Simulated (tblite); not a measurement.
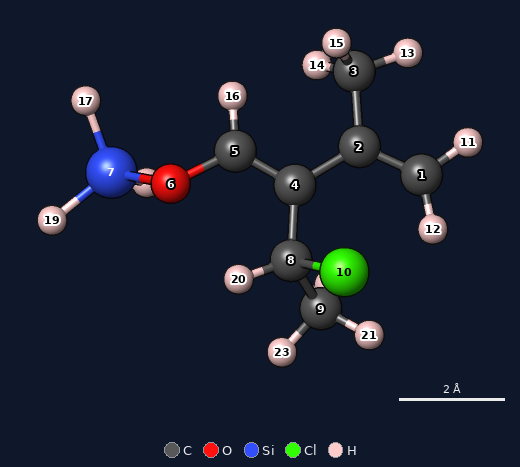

Fig. 1: The structure as given in the input (ball-and-stick view, seen at a tilt; atoms are numbered from 1 in the order of the input). Bond lengths as drawn: C–C 1.31 to 1.49 Å, C–Cl 1.81 Å, C–H 1.08 to 1.13 Å, C–O 1.40 Å, H–Si 1.46 to 1.47 Å and O–Si 1.75 Å.

## Geometry relaxation, with input and output: C$_{7}$H$_{13}$ClOSi (part 1 of 4)

The run: geometry relaxation of C$_{7}$H$_{13}$ClOSi. Method and program: GFN2-xTB geometry optimisation, gas phase (tblite 0.8.0).

It belongs to a series of runs on one base structure; here: H on C replaced by isopropenyl.

### The input
```
{"job": {"kind": "relax", "xc": "GFN2-xTB", "basis": "xTB"}, "charge": 0, "multiplicity": 1}
C     -2.588100     0.168200     0.178500
C     -1.463600     0.555700    -0.366000
C     -1.426900     1.875700    -1.028600
C     -0.235000    -0.232900    -0.336600
C      0.841300     0.270200    -0.904400
O      2.064200    -0.419200    -0.937900
Si     3.407000     0.504000    -0.289100
C     -0.099600    -1.556600     0.302500
C     -0.386900    -1.619100     1.766800
Cl    -1.357700    -2.589600    -0.484500
H     -3.474700     0.817300     0.116000
H     -2.752500    -0.769800     0.699300
H     -2.406200     2.387100    -0.816000
H     -0.581000     2.447500    -0.610500
H     -1.308900     1.731200    -2.113400
H      0.849500     1.237600    -1.388200
H      3.749600     1.490700    -1.315200
H      3.002500     1.182200     0.955000
H      4.571400    -0.351500    -0.048300
H      0.861800    -2.064100     0.106600
H     -1.317500    -2.181600     1.998000
H     -0.392900    -0.632800     2.283500
H      0.439400    -2.223200     2.242700
```

The first line tells a small driver script what to run in tblite; the rest is the geometry in Å.

Run on 1 CPU thread, shared host.

Run as:
```bash
OMP_NUM_THREADS=1 python <driver script> task.json out
```

### What the program printed
```
step      E/eV     max force
  0    -869.48698    2.418
  1    -869.78169    1.664
  2    -869.90007    0.798
  3    -869.95032    0.748
  4    -870.00580    0.445
  5    -870.02790    0.412
  6    -870.05001    0.364
  7    -870.06841    0.291
  8    -870.08206    0.238
  9    -870.08976    0.236
 10    -870.09615    0.226
 11    -870.10387    0.228
 12    -870.11306    0.239
 13    -870.12060    0.170
 14    -870.12554    0.168
 15    -870.12975    0.170
 16    -870.13387    0.146
 17    -870.13689    0.127
 18    -870.13910    0.125
 19    -870.14135    0.157
 20    -870.14451    0.171
 21    -870.14861    0.164
 22    -870.15272    0.123
 23    -870.15613    0.160
 24    -870.15931    0.177
 25    -870.16305    0.148
 26    -870.16744    0.142
 27    -870.17200    0.137
 28    -870.17630    0.132
 29    -870.18022    0.138
 30    -870.18384    0.144
 31    -870.18724    0.146
 32    -870.19058    0.142
 33    -870.19416    0.147
 34    -870.19799    0.137
 35    -870.20167    0.131
 36    -870.20510    0.111
 37    -870.20842    0.107
 38    -870.21150    0.119
 39    -870.21414    0.107
 40    -870.21619    0.129
 41    -870.21785    0.089
 42    -870.21944    0.089
 43    -870.22169    0.108
 44    -870.22330    0.122
 45    -870.22553    0.124
 46    -870.22738    0.098
 47    -870.22900    0.072
 48    -870.23025    0.063
 49    -870.23146    0.063
 50    -870.23270    0.071
 51    -870.23380    0.066
 52    -870.23475    0.075
 53    -870.23569    0.071
 54    -870.23674    0.070
 55    -870.23792    0.061
 56    -870.23915    0.075
 57    -870.24033    0.079
 58    -870.24143    0.085
 59    -870.24228    0.097
 60    -870.24325    0.081
 61    -870.24415    0.060
 62    -870.24574    0.068
 63    -870.24667    0.082
 64    -870.24833    0.088
 65    -870.24966    0.086
 66    -870.25110    0.091
 67    -870.25262    0.092
 68    -870.25473    0.097
 69    -870.25725    0.126
 70    -870.25864    0.228
 71    -870.26133    0.120
 72    -870.26278    0.089
 73    -870.26522    0.087
 74    -870.26665    0.096
 75    -870.26961    0.118
 76    -870.27210    0.132
 77    -870.27496    0.114
 78    -870.27757    0.125
 79    -870.27849    0.229
 80    -870.28332    0.136
 81    -870.28652    0.096
 82    -870.29068    0.094
 83    -870.29201    0.095
 84    -870.29406    0.072
 85    -870.29503    0.070
 86    -870.29601    0.063
 87    -870.29687    0.068
 88    -870.29775    0.072
 89    -870.29847    0.053
 90    -870.29903    0.060
 91    -870.29950    0.050
 92    -870.29983    0.038
 93    -870.30003    0.034
 94    -870.30022    0.032
 95    -870.30040    0.034
 96    -870.30055    0.031
 97    -870.30067    0.022
 98    -870.30078    0.023
 99    -870.30087    0.019
100    -870.30093    0.015
101    -870.30099    0.019
102    -870.30106    0.021
103    -870.30115    0.030
104    -870.30125    0.027
105    -870.30133    0.018
106    -870.30140    0.016
107    -870.30145    0.017
108    -870.30150    0.018
109    -870.30155    0.016
110    -870.30160    0.014
111    -870.30165    0.014
112    -870.30170    0.018
113    -870.30177    0.018
114    -870.30185    0.021
115    -870.30197    0.022
116    -870.30212    0.025
117    -870.30230    0.031
118    -870.30249    0.028
119    -870.30269    0.026
120    -870.30289    0.028
121    -870.30306    0.022
122    -870.30320    0.023
123    -870.30331    0.021
124    -870.30341    0.026
125    -870.30352    0.023
126    -870.30366    0.025
127    -870.30379    0.021
128    -870.30389    0.020
129    -870.30397    0.019
130    -870.30403    0.018
131    -870.30410    0.016
132    -870.30415    0.015
133    -870.30422    0.017
134    -870.30430    0.024
135    -870.30442    0.027
136    -870.30454    0.028
137    -870.30466    0.024
138    -870.30478    0.029
139    -870.30494    0.036
140    -870.30518    0.040
141    -870.30549    0.038
142    -870.30584    0.041
143    -870.30626    0.044
144    -870.30681    0.055
145    -870.30703    0.088
146    -870.30817    0.084
147    -870.30892    0.066
148    -870.31008    0.076
149    -870.31039    0.059
150    -870.31079    0.037
151    -870.31129    0.051
152    -870.31156    0.039
153    -870.31187    0.036
154    -870.31210    0.030
155    -870.31247    0.034
156    -870.31287    0.041
157    -870.31327    0.050
158    -870.31360    0.045
159    -870.31379    0.028
160    -870.31388    0.050
161    -870.31405    0.030
162    -870.31418    0.022
163    -870.31444    0.023
164    -870.31473    0.037
165    -870.31507    0.049
166    -870.31552    0.045
167    -870.31650    0.064
168    -870.31733    0.067
169    -870.31684    0.142
170    -870.31847    0.092
171    -870.31903    0.077
172    -870.32014    0.056
173    -870.31985    0.164
174    -870.32229    0.059
175    -870.32293    0.038
176    -870.32296    0.140
177    -870.32449    0.052
178    -870.32500    0.039
179    -870.32603    0.096
180    -870.32703    0.060
181    -870.32763    0.041
182    -870.32852    0.059
183    -870.32910    0.041
184    -870.32956    0.045
185    -870.33032    0.052
186    -870.33063    0.055
187    -870.33112    0.054
188    -870.33151    0.044
189    -870.33180    0.047
190    -870.33209    0.049
191    -870.33240    0.042
192    -870.33282    0.032
193    -870.33302    0.034
194    -870.33340    0.045
195    -870.33374    0.041
196    -870.33407    0.034
197    -870.33429    0.032
198    -870.33451    0.031
199    -870.33475    0.032
200    -870.33498    0.029
201    -870.33514    0.023
202    -870.33525    0.019
203    -870.33534    0.018
204    -870.33542    0.019
205    -870.33547    0.013
206    -870.33551    0.010
```

### Trajectory as extended XYZ (Å, eV, eV/Å), 35 of the 207 frames kept, from step=0 to step=206
```
23
Properties=species:S:1:pos:R:3:forces:R:3 step=0 energy=-869.48698
C    -2.5881    0.1682    0.1785   -1.9790  -0.4550   0.9020
C    -1.4636    0.5557   -0.3660    0.5850  -0.3950   0.0580
C    -1.4269    1.8757   -1.0286   -0.4050   0.8830  -0.1450
C    -0.2350   -0.2329   -0.3366   -0.0620   0.2570   0.1370
C     0.8413    0.2702   -0.9044    2.2580  -0.2840  -0.8160
O     2.0642   -0.4192   -0.9379    0.5840   2.0570   1.1080
Si    3.4070    0.5040   -0.2891   -0.9490  -0.7960  -0.6920
C    -0.0996   -1.5566    0.3025   -0.7210  -0.9360  -0.3330
C    -0.3869   -1.6191    1.7668    0.6090  -0.6150   2.2470
Cl   -1.3577   -2.5896   -0.4845    0.1080  -0.4850  -0.4490
H    -3.4747    0.8173    0.1160    0.4810  -0.4540   0.0990
H    -2.7525   -0.7698    0.6993    0.1120   0.3310  -0.2040
H    -2.4062    2.3871   -0.8160    1.1230  -0.2320  -0.3830
H    -0.5810    2.4475   -0.6105   -0.5820   0.1140  -0.3780
H    -1.3089    1.7312   -2.1134   -0.0020   0.3450   0.3690
H     0.8495    1.2376   -1.3882    0.2290  -0.2010  -0.0520
H     3.7496    1.4907   -1.3152   -0.0910   0.0340   0.0190
H     3.0025    1.1822    0.9550   -0.0770  -0.1640  -0.1840
H     4.5714   -0.3515   -0.0483   -0.4380  -0.1720  -0.1160
H     0.8618   -2.0641    0.1066   -0.3700   0.5360  -0.3320
H    -1.3175   -2.1816    1.9980    0.5230   0.6520  -0.1180
H    -0.3929   -0.6328    2.2835   -0.1470  -0.6330  -0.5440
H     0.4394   -2.2232    2.2427   -0.7890   0.6140  -0.1950
23
Properties=species:S:1:pos:R:3:forces:R:3 step=6 energy=-870.05001
C    -2.6111    0.1483    0.2040   -0.0630  -0.0460   0.0320
C    -1.4620    0.5327   -0.3508   -0.1070   0.1810  -0.0700
C    -1.4281    1.8745   -1.0257   -0.0370   0.2060  -0.0670
C    -0.2132   -0.2314   -0.3304   -0.0280   0.1040  -0.1330
C     0.8917    0.2593   -0.9180   -0.0190  -0.0050   0.2050
O     2.1195   -0.3185   -0.8455   -0.0640  -0.1080   0.0960
Si    3.4192    0.5235   -0.3041   -0.1120  -0.0730  -0.0890
C    -0.1514   -1.5878    0.3029    0.0200  -0.1160  -0.0160
C    -0.3683   -1.6490    1.8139   -0.0730  -0.0010   0.0820
Cl   -1.3427   -2.6627   -0.5406    0.1340   0.0010   0.0280
H    -3.4790    0.7919    0.1354    0.1270  -0.1440   0.0740
H    -2.7615   -0.7868    0.7096    0.0460   0.0000  -0.0200
H    -2.3558    2.4092   -0.8497   -0.1070  -0.0240  -0.0010
H    -0.6218    2.4926   -0.6422    0.0770   0.0270   0.0420
H    -1.3034    1.7726   -2.1012    0.0580  -0.0550  -0.0460
H     0.8923    1.2213   -1.4131   -0.0150  -0.0870  -0.0170
H     3.7420    1.5066   -1.3180    0.1180   0.2720  -0.1680
H     2.9969    1.1607    0.9265    0.0020   0.2200   0.2900
H     4.4963   -0.4075   -0.0764   -0.0260  -0.3240  -0.0870
H     0.8171   -2.0154    0.0587    0.1570  -0.1060  -0.0890
H    -1.3122   -2.1399    2.0332    0.0090  -0.0270   0.1040
H    -0.4040   -0.6524    2.2499    0.0600   0.0080  -0.0790
H     0.4347   -2.2147    2.2915   -0.1580   0.0950  -0.0710
23
Properties=species:S:1:pos:R:3:forces:R:3 step=12 energy=-870.11306
C    -2.6037    0.1399    0.2048   -0.0280   0.0290  -0.0040
C    -1.4700    0.5526   -0.3644   -0.0620  -0.2060   0.1040
C    -1.4358    1.9003   -1.0337   -0.0080  -0.0370   0.0070
C    -0.2279   -0.2337   -0.3391   -0.0210   0.0370  -0.0050
C     0.8938    0.2598   -0.8823   -0.0480  -0.0600  -0.0330
O     2.1154   -0.3192   -0.7791   -0.1480  -0.0250  -0.0330
Si    3.4211    0.5394   -0.3035    0.1210   0.1410   0.0960
C    -0.1485   -1.6003    0.2957   -0.0170   0.0510  -0.0880
C    -0.3857   -1.6441    1.8043    0.1300  -0.0380   0.1540
Cl   -1.3016   -2.6920   -0.5499   -0.0620  -0.0770  -0.0490
H    -3.4843    0.7636    0.1710    0.0540  -0.0430   0.0280
H    -2.7293   -0.8046    0.7028    0.0840   0.0410  -0.0730
H    -2.3796    2.4202   -0.8692    0.1100  -0.0550  -0.0480
H    -0.6249    2.5126   -0.6405   -0.0900   0.0080   0.0140
H    -1.2851    1.7780   -2.1052   -0.0130   0.0480  -0.0110
H     0.8993    1.1952   -1.4168    0.0040   0.1200   0.0010
H     3.7627    1.5502   -1.3185   -0.0250  -0.0990   0.1150
H     3.0343    1.2049    0.9497    0.1520   0.0240  -0.0660
H     4.4156   -0.5008   -0.1330   -0.0300  -0.0620  -0.0590
H     0.8309   -2.0195    0.0403   -0.0530   0.0820   0.1200
H    -1.3194   -2.1351    2.0683   -0.0380   0.0880  -0.1210
H    -0.3921   -0.6378    2.2156   -0.0440   0.0290  -0.0240
H     0.4101   -2.2025    2.2930    0.0320   0.0030  -0.0250
23
Properties=species:S:1:pos:R:3:forces:R:3 step=18 energy=-870.13910
C    -2.6052    0.1320    0.2074    0.0080  -0.0280  -0.0060
C    -1.4804    0.5452   -0.3722    0.0020  -0.0230  -0.0300
C    -1.4389    1.8929   -1.0390   -0.0400   0.0220  -0.0050
C    -0.2423   -0.2370   -0.3482    0.0300   0.0010  -0.0270
C     0.8802    0.2664   -0.8802    0.0220   0.0340   0.0230
O     2.0981   -0.3056   -0.7475    0.0290   0.0760  -0.0070
Si    3.4254    0.5345   -0.2872    0.0450   0.0050  -0.0060
C    -0.1548   -1.5988    0.2916    0.0280   0.0240  -0.0200
C    -0.3826   -1.6343    1.8033   -0.0400   0.0270  -0.0400
Cl   -1.2904   -2.7183   -0.5565    0.0450   0.0210   0.0400
H    -3.4881    0.7478    0.1994   -0.0180  -0.0200   0.0150
H    -2.6910   -0.8227    0.6862   -0.0720  -0.0330   0.0270
H    -2.3828    2.4071   -0.8900   -0.0810   0.0020  -0.0090
H    -0.6490    2.5171   -0.6256   -0.0020  -0.0190   0.0110
H    -1.2752    1.7872   -2.1100    0.0350  -0.0080   0.0010
H     0.8956    1.2104   -1.4043   -0.0260   0.0250   0.0240
H     3.7724    1.5485   -1.2910   -0.0040  -0.0690   0.0100
H     3.1164    1.2478    0.9603    0.0840  -0.0880  -0.0300
H     4.3635   -0.5664   -0.1852    0.0110   0.0090   0.0120
H     0.8347   -2.0017    0.0674    0.0070   0.0080  -0.0650
H    -1.3303   -2.1054    2.0463   -0.0120  -0.0020   0.0380
H    -0.3930   -0.6210    2.1976    0.0270  -0.0080   0.0390
H     0.4129   -2.1985    2.2873   -0.0780   0.0430   0.0070
23
Properties=species:S:1:pos:R:3:forces:R:3 step=24 energy=-870.15931
C    -2.6109    0.1010    0.2073   -0.0350   0.0030  -0.0180
C    -1.5010    0.5266   -0.3922    0.0300   0.0830   0.0050
C    -1.4668    1.8840   -1.0452   -0.0070  -0.0300   0.0060
C    -0.2491   -0.2299   -0.3724    0.0010  -0.0060   0.0700
C     0.8755    0.3062   -0.8686   -0.0110   0.0370   0.0200
O     2.0946   -0.2536   -0.7291    0.0090  -0.0320   0.0450
Si    3.4641    0.5150   -0.2789   -0.0570  -0.0560  -0.0830
C    -0.1487   -1.5830    0.2802    0.0020  -0.0190   0.0720
C    -0.3971   -1.6072    1.7930    0.0020   0.0200  -0.0310
Cl   -1.2605   -2.7375   -0.5461    0.0100   0.0210  -0.0190
H    -3.4928    0.7149    0.2312   -0.0790   0.0470  -0.0490
H    -2.7033   -0.8557    0.6820    0.0310  -0.0250  -0.0100
H    -2.4229    2.3839   -0.9222   -0.0330  -0.0190  -0.0270
H    -0.6927    2.5081   -0.6002   -0.0700   0.0090   0.0470
H    -1.2515    1.7953   -2.1096   -0.0570  -0.0240   0.0180
H     0.8775    1.2598   -1.3774    0.0350  -0.0150   0.0260
H     3.7932    1.5180   -1.2846    0.1100   0.0750  -0.1170
H     3.2561    1.2330    0.9783    0.0100  -0.0630   0.0870
H     4.3443   -0.6336   -0.2218    0.0540  -0.0150   0.0150
H     0.8463   -1.9735    0.0578    0.0200  -0.0030   0.0320
H    -1.3532   -2.0650    2.0346    0.0170   0.0410  -0.0250
H    -0.3852   -0.6004    2.2031   -0.0220   0.0510  -0.0710
H     0.3792   -2.1792    2.2909    0.0410  -0.0810   0.0090
23
Properties=species:S:1:pos:R:3:forces:R:3 step=30 energy=-870.18384
C    -2.6375    0.0751    0.1965    0.0160   0.0200  -0.0030
C    -1.5263    0.5189   -0.3920   -0.0360  -0.0250   0.0430
C    -1.5134    1.8736   -1.0457   -0.0300   0.0040   0.0290
C    -0.2549   -0.2106   -0.3624   -0.0230   0.0490  -0.0160
C     0.8700    0.3524   -0.8323    0.0140  -0.0270   0.0450
O     2.0902   -0.2068   -0.6938   -0.0050  -0.0440   0.0040
Si    3.5111    0.4927   -0.3060    0.0870  -0.0140   0.0530
C    -0.1341   -1.5663    0.2823    0.0010   0.0190  -0.0570
C    -0.4001   -1.5771    1.7856   -0.0030  -0.0310   0.0600
Cl   -1.2205   -2.7402   -0.5454   -0.0140  -0.0020  -0.0540
H    -3.5271    0.6869    0.2255    0.0590  -0.1040  -0.0800
H    -2.7117   -0.8887    0.6657   -0.0250   0.0820  -0.0350
H    -2.4922    2.3421   -0.9714    0.0250  -0.0420   0.0090
H    -0.7830    2.5120   -0.5491   -0.0660   0.0650  -0.0780
H    -1.2529    1.7886   -2.1006    0.0090   0.0230   0.0620
H     0.8768    1.3117   -1.3287   -0.0170   0.0220   0.0340
H     3.8709    1.4911   -1.3211    0.0030  -0.0660   0.0690
H     3.4165    1.1469    1.0069   -0.0320   0.0030  -0.1000
H     4.3526   -0.6922   -0.2535   -0.0280   0.0290  -0.0880
H     0.8681   -1.9417    0.0667    0.0250   0.0130   0.0480
H    -1.3743   -1.9984    2.0115   -0.0500  -0.0160   0.0120
H    -0.3782   -0.5615    2.1741    0.0890  -0.0220   0.0310
H     0.3453   -2.1818    2.2972    0.0020   0.0630   0.0130
```

Time and hardware: the GFN2-xTB geometry optimisation behind this (23 atoms in its input) took 4.3 s on one thread of Arm Neoverse N1, with a peak memory of 0.18 GiB. The machine was shared with other jobs, which can slow a run.
